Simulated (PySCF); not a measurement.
## NMR shielding calculation, with input and output: C5H13N

System: C5H13N, SMILES CC(C)N(C)C.
Method: GIAO WP04/pcSseg-2 NMR shielding, non-relativistic, IEF-PCM chloroform (PySCF 2.14.0).

The geometry comes from this level: PBE0-D3(BJ)/def2-TZVP. Figures and captions count atoms from 1; the log counts them from 0 in places.

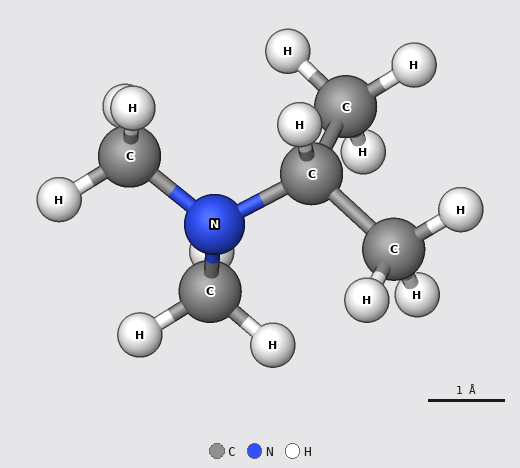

**Figure 1.** The structure (ball-and-stick view, seen at a tilt). Bond lengths as drawn: C–C 1.52 to 1.53 Å, C–H 1.09 to 1.10 Å and C–N 1.44 to 1.46 Å.

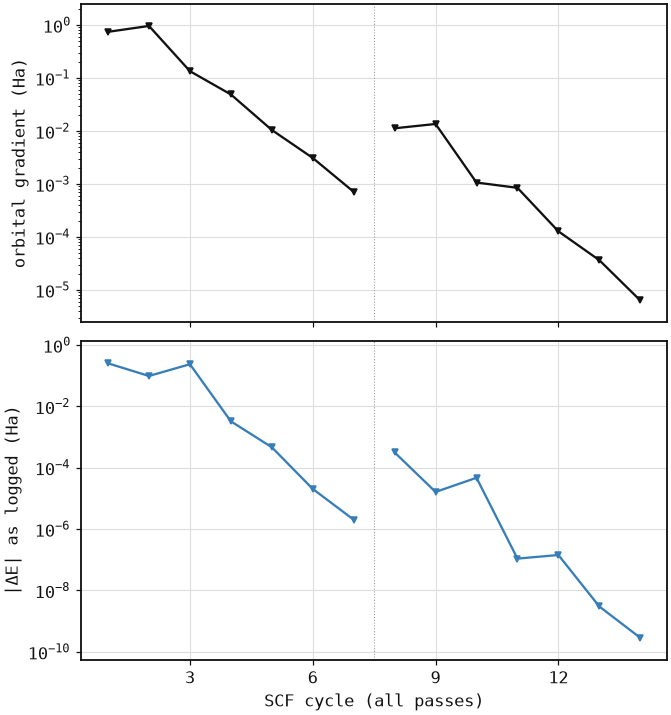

**Figure 2.** Convergence of the self-consistent field: orbital gradient and size of the energy change against the SCF cycle. The dotted line marks the change from a coarse to the final integration grid. The first 7 cycles use a coarse grid, the final grid takes over at cycle 8, and the field converges after 14 cycles in all.

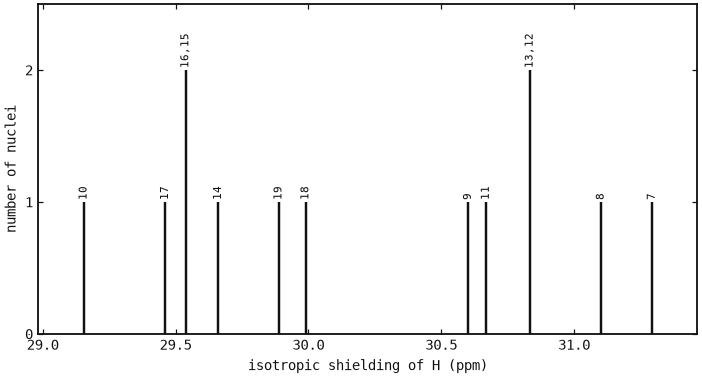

**Figure 3.** Isotropic shieldings of the hydrogen nuclei in this fixed geometry, labelled by atom number; shielding grows to the right, so chemical shift grows to the left. The least shielded is H10 (29.2 ppm), the most shielded H7 (31.3 ppm).

The input that produced these results follows, with the program's output.

**Input**
```
{"job": {"kind": "nmr", "xc": "WP04", "basis": "pcSseg-2", "pop": false, "solvent": "chloroform"}, "charge": 0, "multiplicity": 1}
C      0.927792     0.992784     0.970942
C      0.626800    -0.371851     0.353305
C      1.699033    -0.758809    -0.652705
N     -0.706922    -0.502918    -0.228223
C     -1.757365    -0.514149     0.757637
C     -1.003789     0.422391    -1.294686
H      1.894378     0.972368     1.479463
H      0.975580     1.772296     0.206071
H      0.172984     1.282395     1.705218
H      0.655046    -1.115714     1.158513
H      1.827539     0.004880    -1.423968
H      1.440627    -1.700785    -1.139368
H      2.662442    -0.876540    -0.151809
H     -1.529685    -1.246856     1.535643
H     -2.698787    -0.806119     0.284858
H     -1.924781     0.462046     1.246993
H     -0.226375     0.391498    -2.058979
H     -1.114509     1.468084    -0.958233
H     -1.944094     0.131157    -1.769551
```

The first line tells a small driver script what to run in PySCF; the rest is the geometry in Å.

Run as:
```bash
OMP_NUM_THREADS=2 python <driver script> task.json out
```

**Output**
```
coarse grid: 14552 points
cycle   1  E = -259.6536518019  dE =  2.506e-01  |g| = 7.400e-01  |ddm| = 2.550e+00
cycle   2  E = -259.5567382521  dE =  9.691e-02  |g| = 9.560e-01  |ddm| = 1.461e+00
cycle   3  E = -259.7912109440  dE = -2.345e-01  |g| = 1.341e-01  |ddm| = 1.006e+00
cycle   4  E = -259.7944409941  dE = -3.230e-03  |g| = 4.875e-02  |ddm| = 1.105e-01
cycle   5  E = -259.7949011840  dE = -4.602e-04  |g| = 1.042e-02  |ddm| = 3.506e-02
cycle   6  E = -259.7949213422  dE = -2.016e-05  |g| = 3.091e-03  |ddm| = 8.473e-03
cycle   7  E = -259.7949233402  dE = -1.998e-06  |g| = 7.088e-04  |ddm| = 2.304e-03
final grid: 136872 points
cycle   8  E = -259.8118446206  dE = -3.123e-04  |g| = 1.121e-02  |ddm| = 1.377e-01
cycle   9  E = -259.8118285620  dE =  1.606e-05  |g| = 1.352e-02  |ddm| = 1.877e-02
cycle  10  E = -259.8118751287  dE = -4.657e-05  |g| = 1.062e-03  |ddm| = 1.056e-02
cycle  11  E = -259.8118752365  dE = -1.078e-07  |g| = 8.440e-04  |ddm| = 1.367e-03
cycle  12  E = -259.8118753777  dE = -1.412e-07  |g| = 1.276e-04  |ddm| = 5.686e-04
cycle  13  E = -259.8118753807  dE = -2.960e-09  |g| = 3.639e-05  |ddm| = 1.073e-04
cycle  14  E = -259.8118753809  dE = -2.819e-10  |g| = 6.340e-06  |ddm| = 2.591e-05
converged SCF energy = -259.8118753809

GIAO shielding tensors (ppm)
atom      isotropic    diamagn.    paramagn.     s11        s22        s33       span
  0 C      161.297     244.544     -83.247    150.587    158.073    175.229     24.642
  1 C      112.727     243.007    -130.280     93.020    100.603    144.557     51.537
  2 C      149.607     241.448     -91.842    127.307    146.035    175.478     48.172
  3 N      201.599     316.426    -114.827    164.964    206.636    233.197     68.233
  4 C      127.219     242.289    -115.070     99.671    109.608    172.376     72.705
  5 C      136.354     243.231    -106.876    112.645    124.460    171.958     59.313
  6 H       31.293      30.885       0.408     27.284     29.189     37.405     10.121
  7 H       31.101      32.920      -1.819     27.382     30.219     35.702      8.320
  8 H       30.601      32.249      -1.648     25.586     30.146     36.071     10.485
  9 H       29.154      33.090      -3.935     26.046     28.320     33.097      7.051
 10 H       30.669      32.006      -1.337     27.465     29.832     34.709      7.244
 11 H       30.834      30.486       0.348     27.142     28.618     36.742      9.600
 12 H       30.833      29.833       1.000     26.965     28.693     36.841      9.875
 13 H       29.660      31.169      -1.509     26.045     27.156     35.779      9.734
 14 H       29.554      30.113      -0.559     25.693     27.087     35.881     10.188
 15 H       29.521      31.756      -2.235     25.527     28.266     34.770      9.243
 16 H       29.461      32.437      -2.976     24.738     28.877     34.768     10.030
 17 H       29.989      32.424      -2.434     25.757     28.752     35.459      9.702
 18 H       29.888      30.612      -0.724     25.974     27.485     36.205     10.231
```

**Summary**

| quantity | value |
| --- | --- |
| outcome | converged |
| total energy | −259.811875 hartree |
| HOMO | −7.06 eV |
| LUMO | −0.55 eV |
| dipole moment | 0.80 D |
| isotropic shielding, C | 112.7 to 161.3 ppm |
| isotropic shielding, N | 201.6 ppm |
| isotropic shielding, H | 29.2 to 31.3 ppm |
| hardware | 2 CPU threads, shared host |
| wall time | 2.1 min (CPU time 4.3 min) |
| peak memory | 2.9 GiB |

Hardware used: 2 threads of Intel Xeon at 2.5 GHz. The machine was shared with other jobs.
